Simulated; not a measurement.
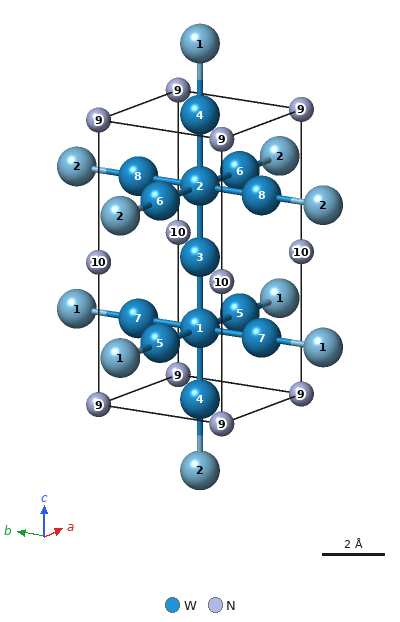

The structure (ball-and-stick view of the cell of the calculation, seen at an oblique angle; neighbours outside the cell are drawn fainter; atoms are numbered from 1 in the order of the input).

Single-point calculation of W₄N

- system: W₄N (10 atoms in the cell)
- method: DFT PBE, scalar-relativistic, plane waves, PAW, no spin polarisation

The structure was made by a generator, so it may or may not be a known phase. Figures and captions count atoms from 1; the log counts them from 0 in places.

### The input
```yaml
crystal:
  lattice:
    - [0.0, 4.7380360693, 0.0]
    - [0.0, 0.0, 4.7380360693]
    - [9.4760721386, 0.0, 0.0]
  atoms:
    - { symbol: W, position: [0.5, 0.5, 0.25] }
    - { symbol: W, position: [0.5, 0.5, 0.75] }
    - { symbol: W, position: [0.5, 0.5, 0.5] }
    - { symbol: W, position: [0.5, 0.5, 1.0] }
    - { symbol: W, position: [1.0, 0.5, 0.25] }
    - { symbol: W, position: [1.0, 0.5, 0.75] }
    - { symbol: W, position: [0.5, 0.0, 0.25] }
    - { symbol: W, position: [0.5, 0.0, 0.75] }
    - { symbol: "N", position: [1.0, 0.0, 0.0] }
    - { symbol: "N", position: [1.0, 0.0, 0.5] }
basis:
  ecutwfc: 420
kpoints:
  mp_grid: { grid: [6, 6, 4] }
hamiltonian:
  xc: pbe
scf:
  occupations: { method: gaussian, width: 0.2 }
  lower_state_search: "off"
output:
  forces: true
  stress: true
  eigenvalues: true
```

Hardware: 1 thread of Intel Xeon (Granite Rapids), 32 GiB of memory available, shared host.

Launched with:
```bash
dft run input.yaml --threads 1 --pin off --max-ram 2560MiB --backend cpu --events-out ev --progress --plain --runs-dir out
```

### Output
```
Engine: dft, x86_64-unknown-linux-gnu
Pseudopotentials: kind: paw
Pseudopotential: W, paw, valence charge 14, recommended cutoff 420 eV (normal), W.paw
Pseudopotential: N, paw, valence charge 5, recommended cutoff 420 eV (normal), N.paw
Functional definition: PBE
  parameter kappa = 0.804
  parameter beta = 0.06672455060314922
  exchange = pbe_x(kappa = kappa, mu = beta*pi^2/3)
  correlation = pbe_c(beta = beta)
Crystal: 10 atoms, lattice volume = 212.728 Å³
Basis set: ecut = 420 eV, 4191 PW (Γ), exchange–correlation on 64×64×128 points (8 copies of the dense FFT grid, shifted against one another)
Bands: 74, of which v1, the nominal top of the filled ones, is band 61 counted from 1 (60 counted from 0)
Symmetry: 32 space group operations
Space group: Pm-3m (ITA 221), of the structure as read, at distance tolerance 6.0e-5 Å
k-points: 30 of 144
Non-local potential: W, projectors of the file, l = 0: 3, l = 1: 2, l = 2: 2, l = 3: 1
Non-local potential: N, projectors of the file, l = 0: 2, l = 1: 2, l = 2: 1
PAW form: soft (Blöchl's): semilocal exchange-correlation on the pseudo side does not see the compensation charge
PAW one-centre angular grid: W, 590 points (default); XC on 64 Gauss nodes
PAW one-centre angular grid: N, 110 points (default); XC on 64 Gauss nodes
Initial density: superposition of atomic densities (neutral atoms: chi_scale 0, normalization atom), corrected by the library's trained network
Initial wavefunctions: pseudopotential atomic-orbital guess
Functional: x = pbe(κ = 0.804, μ = 0.2195149727645171), c = pbe(β = 0.06672455060314922)
SCF iter   1: F=—  HF=-83812.779569 eV  |F-HF|=—  |Δ(HF+E_count)|=         —  Δρ=1.25e-2  dr2=2.01e-1  ethr=1.77e-3  ⟨swp⟩=4.5  Hψ=8008  notcnv=0
preconditioner: auto → Kerker (q_TF=auto, 2.487 Å⁻¹)  [metal: Δε(μ)=0.032 eV  Ē_g=4.153 eV  σ=0.200 eV  W_gap=0.09  n_scr=54 (ndim 8)  ℏωp=19.4 eV  f_vac=0.000  D(μ)=13.20/eV (n_scr^D=150)]
SCF iter   2: F=—  HF=-83812.769113 eV  |F-HF|=—  |Δ(HF+E_count)|=   1.05e-2  Δρ=7.46e-3  dr2=6.55e-2  ethr=1.64e-4  ⟨swp⟩=1.0  Hψ=2580  notcnv=0
SCF iter   3: F=—  HF=-83812.769982 eV  |F-HF|=—  |Δ(HF+E_count)|=   8.70e-4  Δρ=1.12e-3  dr2=2.90e-3  ethr=5.37e-5  ⟨swp⟩=1.8  Hψ=2428  notcnv=0
SCF iter   4: F=—  HF=-83812.770472 eV  |F-HF|=—  |Δ(HF+E_count)|=   4.90e-4  Δρ=2.80e-4  dr2=1.74e-4  ethr=2.37e-6  ⟨swp⟩=1.7  Hψ=2365  notcnv=0
SCF iter   5: F=—  HF=-83812.770524 eV  |F-HF|=—  |Δ(HF+E_count)|=   5.15e-5  Δρ=8.02e-5  dr2=1.64e-5  ethr=1.42e-7  ⟨swp⟩=1.9  Hψ=2477  notcnv=0
SCF iter   6: F=—  HF=-83812.770690 eV  |F-HF|=—  |Δ(HF+E_count)|=   1.66e-4  Δρ=1.91e-5  dr2=8.22e-7  ethr=1.34e-8  ⟨swp⟩=2.0  Hψ=2867  notcnv=0
SCF iter   7: F=-83812.770691 eV  HF=-83812.770691 eV  |F-HF|=5.91e-9  |Δ(HF+E_count)|=   2.83e-7  Δρ=4.14e-6  dr2=3.77e-8  ethr=8.20e-11  ⟨swp⟩=7.6  Hψ=8121  notcnv=0
SCF 1 converged in 7 iterations: F = -83812.770691 eV  dr2 = 3.77e-8
  greatest PAW one-centre occupation: 0.999 electrons in one spin orbital (limit 2), on the W atom at site 3 (counted from 0), in its partial waves of l = 0
```

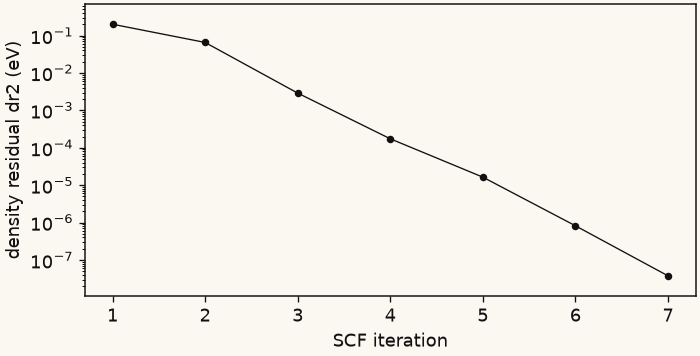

Convergence of the self-consistent field: density residual dr2 against the SCF iteration. The residual falls at every step.

```
SCF converged after 7 iterations
Free energy (F): -83812.770691 eV
Harris-Foulkes:  -83812.770691 eV  (|F-HF|=5.91e-9)
Internal energy: -83812.510221 eV  (E = F + TS)
E sigma→0 (E₀):  -83812.640456 eV
Entropy (-TS):   -0.260470 eV (-26.047 meV/atom)
Fermi energy:    12.466285 eV
--- Per-component energies (eV) ---
  E_band       = -1703.209578
  E_kinetic    = 3814.108222
  E_local      = -9987.879468  (includes V_loc(G=0)·N_el)
  E_nonlocal   = 125.374284
  E_hartree    = 3704.348145
  E_xc         = -2226.033620
  E_vxc        = -2023.633052  (∫ρ·V_xc dr)
  E_paw        = -68756.825738  (= ΣΔE_a)
  E_vpaw       = -1039.879489  (= ΣTr[D̂ρ^β])
  E_aug_tail   = -0.000286  (compensation charges beyond the density's cutoff)
  E_ewald      = -10485.601760
  E_smearing   = -0.260470  (= −TS)
  E_closure    = 0.000000  (closes the sum)
  Σ components = -83812.770691   (vs F -83812.770691, Δ=0.00e0)
--- Forces (eV/Å), atoms counted from 1 ---
  atom   1  W      0.00000000     0.00000000     0.00000000
  atom   2  W      0.00000000     0.00000000     0.00000000
  atom   3  W      0.00000000    -0.00000000     0.00000000
  atom   4  W      0.00000000    -0.00000000    -0.00000000
  atom   5  W      0.00000000     0.00000000     0.00000000
  atom   6  W      0.00000000     0.00000000     0.00000000
  atom   7  W      0.00000000     0.00000000     0.00000000
  atom   8  W      0.00000000     0.00000000     0.00000000
  atom   9  N      0.00000000    -0.00000000     0.00000000
  atom  10  N      0.00000000    -0.00000000     0.00000000
  max |Σ_I F_I| component: 2.07e-25 eV/Å
--- Stress (GPa, compression-positive) ---
       -0.107567       0.000000       0.000000
        0.000000       0.193434      -0.000000
        0.000000       0.000000       0.193434
  P = ⅓ Tr σ = 0.0931 GPa (0.931 kbar)
--- Band table (eV; the first three rows and the last of 30) ---
  k-point 0: bands = ["-62.0565", "-62.0319", "-62.0033", "-61.9949", "-61.9882", "-61.9882", "-60.6690", "-60.6493", "-27.3105", "-27.3050", "-27.3050", "-27.2874", "-27.2874", "-26.3120", "-26.2974", "-26.2240", "-26.2240", "-26.2093", "-26.2093", "-26.2046", "-26.2036", "-26.1978", "-26.1967", "-26.1967", "-26.1960", "-26.1960", "-25.2682", "-24.1657", "-24.1657", "-24.1588", "-24.1563", "-24.1563", "0.0898", "0.1729", "5.6015", "6.0714", "7.3166", "7.3166", "7.3210", "7.4199", "7.4730", "7.4740", "7.5696", "8.3671", "8.3671", "9.2321", "10.1380", "10.1725", "10.4809", "10.4855", "11.0269", "11.0269", "11.0270", "11.0825", "11.1195", "11.1195", "11.2253", "11.2253", "11.5809", "12.4441", "12.5183", "12.8597", "12.8722", "12.8799", "12.8799", "12.9154", "13.5913", "13.5913", "14.4759", "14.4759", "14.4828", "14.4849", "14.5110", "14.6676"]
  k-point 1: bands = ["-62.0534", "-62.0363", "-62.0013", "-61.9957", "-61.9882", "-61.9882", "-60.6661", "-60.6522", "-27.3024", "-27.3024", "-27.2900", "-27.2900", "-27.2196", "-26.6024", "-26.2217", "-26.2217", "-26.2175", "-26.2113", "-26.2113", "-26.2045", "-26.2037", "-26.1987", "-26.1966", "-26.1966", "-26.1962", "-26.1962", "-25.0274", "-24.2801", "-24.1644", "-24.1644", "-24.1577", "-24.1577", "0.1020", "0.1607", "5.7083", "6.0324", "7.3350", "7.4049", "7.4349", "7.4349", "7.4885", "7.5560", "7.6937", "8.1610", "8.1610", "9.2071", "9.6192", "10.0147", "10.4029", "10.5804", "10.8778", "10.8778", "10.9705", "10.9705", "11.0489", "11.2955", "11.3799", "11.8745", "11.8745", "11.9459", "12.5691", "12.8192", "12.9853", "12.9853", "13.2867", "13.3283", "13.4977", "13.4977", "13.8830", "13.8830", "14.3596", "14.4832", "14.4846", "14.7755"]
  k-point 2: bands = ["-62.0454", "-62.0454", "-61.9979", "-61.9979", "-61.9882", "-61.9882", "-60.6591", "-60.6591", "-27.2963", "-27.2963", "-27.2963", "-27.2963", "-26.9632", "-26.9632", "-26.2164", "-26.2164", "-26.2164", "-26.2164", "-26.2041", "-26.2041", "-26.2026", "-26.2026", "-26.1965", "-26.1965", "-26.1965", "-26.1965", "-24.6076", "-24.6076", "-24.1610", "-24.1610", "-24.1610", "-24.1610", "0.1313", "0.1313", "5.9044", "5.9044", "7.3695", "7.3695", "7.5227", "7.5227", "7.7578", "7.7578", "7.7578", "7.7578", "8.3879", "8.3879", "9.6559", "9.6559", "10.6407", "10.6407", "10.8701", "10.8701", "10.8732", "10.8732", "10.8732", "10.8732", "11.7887", "11.7887", "12.6930", "12.6930", "12.8271", "12.8271", "12.8271", "12.8271", "13.2832", "13.2832", "13.2832", "13.2832", "13.8878", "13.8878", "13.9075", "13.9075", "14.4839", "14.4839"]
  k-point 29: bands = ["-62.0121", "-62.0121", "-61.9927", "-61.9927", "-61.9927", "-61.9927", "-60.7001", "-60.7001", "-26.9233", "-26.9233", "-26.3361", "-26.3361", "-26.2750", "-26.2750", "-26.2750", "-26.2750", "-26.2747", "-26.2747", "-26.2667", "-26.2667", "-26.1842", "-26.1842", "-26.1842", "-26.1842", "-26.1506", "-26.1506", "-25.3303", "-25.3303", "-25.3303", "-25.3303", "-24.6371", "-24.6371", "0.2044", "0.2044", "8.1340", "8.1340", "8.8197", "8.8197", "8.8197", "8.8197", "9.2628", "9.2628", "9.2628", "9.2628", "9.9357", "9.9357", "10.2200", "10.2200", "10.6931", "10.6931", "10.9869", "10.9869", "10.9869", "10.9869", "11.3126", "11.3126", "11.5580", "11.5580", "12.3683", "12.3683", "12.3683", "12.3683", "12.6311", "12.6311", "12.6650", "12.6650", "13.0444", "13.0444", "13.0444", "13.0444", "13.4492", "13.4492", "13.5223", "13.5223"]
```

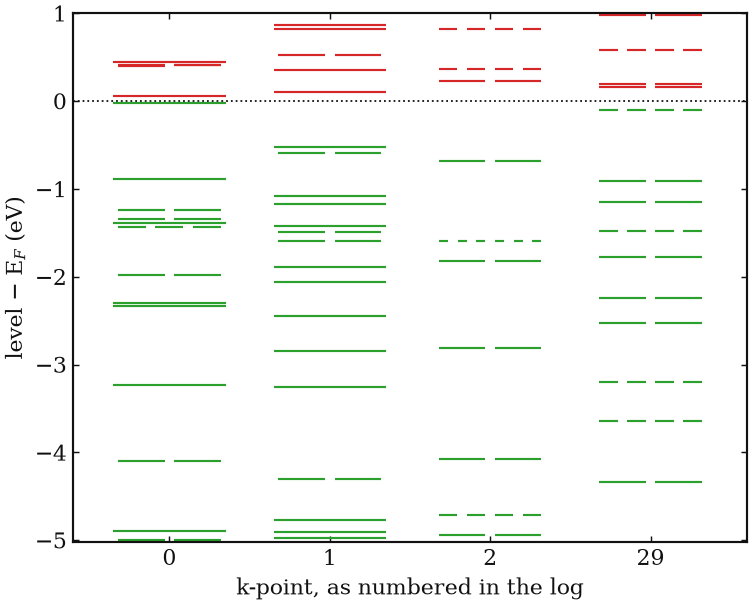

Kohn–Sham levels near the Fermi level (dotted) at the few k-points that the log prints; levels within 0.02 eV of each other stand side by side. The system is metallic on the full mesh.

### Key numbers

| quantity | value |
| --- | --- |
| outcome | converged |
| space group (tolerance 0.01 Å) | Pm-3m (221) |
| electrons treated | 122 |
| free energy | −83812.7707 eV |
| Fermi energy | 12.466 eV |
| gap on the k-point mesh | none (metallic) |
| pressure | 0.09 GPa |
| largest force (length of the vector) | under 0.001 eV/Å |
| wall time | 10 s |
| peak memory | 0.65 GiB |

Spin–orbit coupling is left out, which matters for W.
